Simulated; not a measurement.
# [SiF5]− (SMILES F[Si-](F)(F)(F)F): PBE0/6-31G(d) (spherical functions)

Aim: the vertical ionisation energy of [SiF5]− at PBE0/6-31G* (spherical functions), from 2 runs. 

Program for the calculation: unnamed code.

16 further runs of the same task are left out: 14 that didn't finish, 2 set aside as unsound or not needed. Runs told in other sessions of the task aren't counted.

## 1. The structure to begin with

The species is [SiF5]− (6 atoms), meant as a singlet with charge -1. SMILES: `F[Si-](F)(F)(F)F`. The shape is that of a PBE0-D4/def2-TZVPD optimisation.

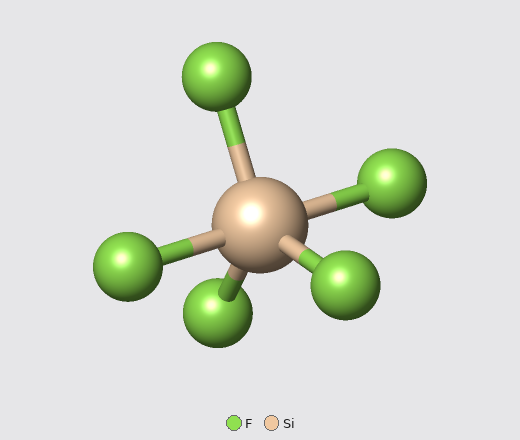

The structure, seen from a chosen angle (fluorine green, silicon light orange).

## 2. The energy at PBE0/6-31G(d) (spherical functions)

Input file run.yaml:

```yaml
crystal:
  periodic: [false, false, false]
  atoms:
    - symbol: F
      position_ang: [-0.716900, -1.106000, 1.023500]
    - symbol: Si
      position_ang: [-0.000000, -0.000000, -0.000000]
    - symbol: F
      position_ang: [-1.466700, 0.583500, -0.396400]
    - symbol: F
      position_ang: [0.651500, -1.218400, -0.860200]
    - symbol: F
      position_ang: [0.716500, 1.105800, -1.024000]
    - symbol: F
      position_ang: [0.815500, 0.635100, 1.257000]
basis:
  gaussian: {orbitals: 6-31G_st_-spherical.json}
total_charge: -1
hamiltonian: {xc: pbe0}
accuracy: high
output: {orbitals: {seedname: orbitals}}
```

The basis set 6-31G* is read from a file made from the Basis Set Exchange's data (not shown).

The run is started by

```bash
dft run run.yaml --threads 1 --pin off --max-ram 3480MiB --events-out events.jsonl --progress --plain --runs-dir runs
```

The log of the run:

```text
Warning: RAYON_NUM_THREADS=1 ignored (pool sized by the plan → 1); use --threads N
Functional definition: PBE0
  name "PBE0"
  parameter a = 0.25
  parameter kappa = 0.804
  parameter beta = 0.06672455060314922
  exchange = (1 - a)*pbe_x(kappa = kappa, mu = beta*pi^2/3) + a*exact_x
  correlation = pbe_c(beta = beta)
1915 factors; integrals over basis functions are off by at most 3.6e-9 eV
mean field evaluation 1: about -21452.7946 eV, gradient 3.0e1 eV
mean field evaluation 2: about -21452.2301 eV, gradient 3.7e1 eV
mean field evaluation 4: about -21454.2084 eV, gradient 3.5e-1 eV
mean field evaluation 8: about -21454.4303 eV, gradient 6.7e-3 eV
mean field evaluation 16: about -21454.4303 eV, gradient 3.9e-7 eV
mean field -21454.43031683 eV, -788.4357718082 hartree, gradient 7.1e-9 eV, S^2 0.000000; 0 other end points of the search recorded, 0 dependent functions left out
reference -21454.43031948 eV, -788.4357719056 hartree; 30, 30 occupied and 58, 58 virtual orbitals, 1915 factors
Total energy: -21454.43031948 eV, -788.4357719056 hartree
```

Wall time 8.1 s (1 thread of Arm Neoverse V2, shared host); peak memory 0.31 GiB.

## 3. Doublet neutral SiF5

Edit run.yaml of step 2 so:

```diff
@@ -17,4 +17,4 @@
   gaussian: {orbitals: 6-31G_st_-spherical.json}
-total_charge: -1
-hamiltonian: {xc: pbe0}
+magnetization: {spin_polarized: true, initial_magnetization: 1}
+hamiltonian: {xc: {name: PBE0}}
 accuracy: high
```

The basis set 6-31G* is read from a file made from the Basis Set Exchange's data (not shown).

The run is started by

```bash
dft run run.yaml --threads 1 --pin off --max-ram 3480MiB --events-out events.jsonl --progress --plain --runs-dir runs
```

The log of the run:

```text
Warning: RAYON_NUM_THREADS=1 ignored (pool sized by the plan → 1); use --threads N
Functional definition: PBE0
  name "PBE0"
  parameter a = 0.25
  parameter kappa = 0.804
  parameter beta = 0.06672455060314922
  exchange = (1 - a)*pbe_x(kappa = kappa, mu = beta*pi^2/3) + a*exact_x
  correlation = pbe_c(beta = beta)
1915 factors; integrals over basis functions are off by at most 3.6e-9 eV
mean field evaluation 1: about -21444.5540 eV, gradient 3.1e1 eV
mean field evaluation 2: about -21441.1893 eV, gradient 4.5e1 eV
mean field evaluation 4: about -21447.3768 eV, gradient 1.4e0 eV
mean field evaluation 8: about -21447.5962 eV, gradient 5.0e-1 eV
mean field evaluation 16: about -21447.6037 eV, gradient 1.4e-1 eV
mean field evaluation 32: about -21447.6043 eV, gradient 1.6e-5 eV
mean field evaluation 64: about -21447.6044 eV, gradient 2.4e-8 eV
mean field evaluation 96: about -21447.2083 eV, gradient 5.1e0 eV
mean field -21447.60439508 eV, -788.1849238107 hartree, gradient 2.4e-8 eV, S^2 0.754242; 12 other end points of the search recorded, 0 dependent functions left out
reference -21447.60439776 eV, -788.1849239093 hartree; 30, 29 occupied and 58, 59 virtual orbitals, 1915 factors
Total energy: -21447.60439776 eV, -788.1849239093 hartree
```

Wall time 76 s (1 thread of Arm Neoverse V2, shared host); peak memory 0.47 GiB.

## 4. Results

At PBE0/6-31G* (spherical functions):

| quantity | value |
| --- | --- |
| singlet [SiF5]−: total energy | -788.43577 Eh |
| singlet [SiF5]−: HOMO energy | -4.12 eV |
| singlet [SiF5]−: LUMO energy | 7.94 eV |
| singlet [SiF5]−: HOMO–LUMO gap (to an unbound level, set by the basis) | 12.06 eV |
| doublet neutral SiF5: total energy | -788.18492 Eh |
| doublet neutral SiF5: HOMO energy (highest over α and β) | -11.43 eV |
| doublet neutral SiF5: LUMO energy (lowest over α and β) | -9.52 eV |
| doublet neutral SiF5: ⟨S²⟩ | 0.754 |
| vertical detachment energy (to the doublet neutral) | 6.826 eV |

**Reading.** Removing an electron at fixed nuclei costs 6.83 eV (157 kcal/mol). −ε(HOMO) before ionisation, 4.12 eV, is 2.71 eV below this ionisation energy.
